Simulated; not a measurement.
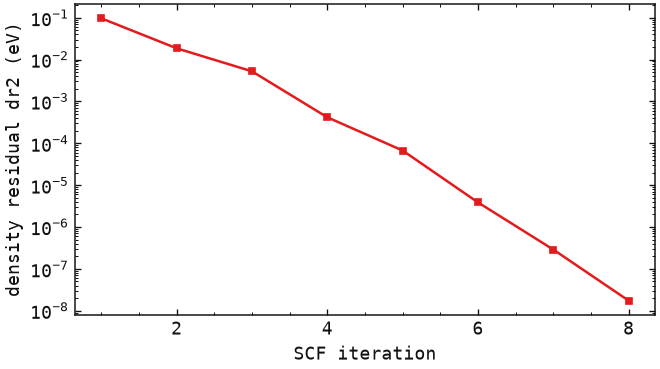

The plot shows the SCF iterations of a calculation: density residual dr2. The starting density is a sum of atomic densities corrected by a trained network.

Cu₃O₂ (5 atoms in the cell), run with an electronic-structure code.

```
crystal:
  lattice:
    - [3.865170605, 0.0, 0.0]
    - [0.0, 3.865170605, 0.0]
    - [0.0, 0.0, 3.865170605]
  atoms:
    - { symbol: Cu, position: [0.5, 0.0, 0.0] }
    - { symbol: Cu, position: [0.0, 0.5, 0.0] }
    - { symbol: Cu, position: [0.0, 0.0, 0.5] }
    - { symbol: O, position: [0.0, 0.0, 0.0] }
    - { symbol: O, position: [0.5, 0.5, 0.5] }
basis:
  ecutwfc: 420
kpoints:
  mp_grid: { grid: [10, 10, 10] }
hamiltonian:
  xc: pbe
scf:
  occupations: { method: gaussian, width: 1.0 }
  max_iter: 100
output:
  forces: true
  eigenvalues: true
  stress: true
```

Launched with:
```bash
dft run input.yaml --threads 1 --pin off --max-ram 2560MiB --backend cpu --events-out ev --progress --plain --runs-dir out
```

### Was self-consistency reached?

Converged, in 8 iterations. The residual falls at every step.

### Is anything amiss with this input?

The input holds a fault (a smearing of electronvolts). The SCF closed all the same, which doesn't make the results meaningful for the real system.

Time and hardware: the run behind this (5 atoms in its input) needed 6.8 s of wall time on one thread of Arm Neoverse V2, with a peak memory of 0.37 GiB. The host was shared, so the time is rough. The program was a development build.
